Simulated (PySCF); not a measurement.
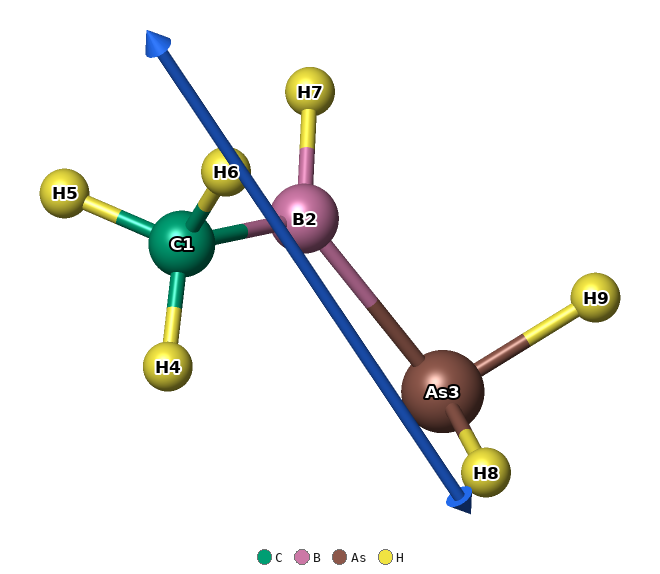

The double arrow shows the direction of the transition dipole to excited singlet state 8 (its length means nothing). Computed geometry: PBE0-D3(BJ)/def2-SVP optimisation. No frequency run is at hand to confirm it as a minimum. Method: TDDFT PBE0/def2-TZVP, vertical, gas phase, core orbitals frozen in the response (PySCF 2.14.0).

Question. Give its energy, strength and character.

Answer. 8.03 eV (154 nm), oscillator strength 0.25, mainly HOMO → LUMO+4 (weight 0.86); transition dipole 2.85 D.

The TDDFT PBE0/def2-TZVP run behind this (9 atoms in its input) took 16 s on one thread of Arm Neoverse N1, with a peak memory of 0.67 GiB. The host was shared, so the time is rough.
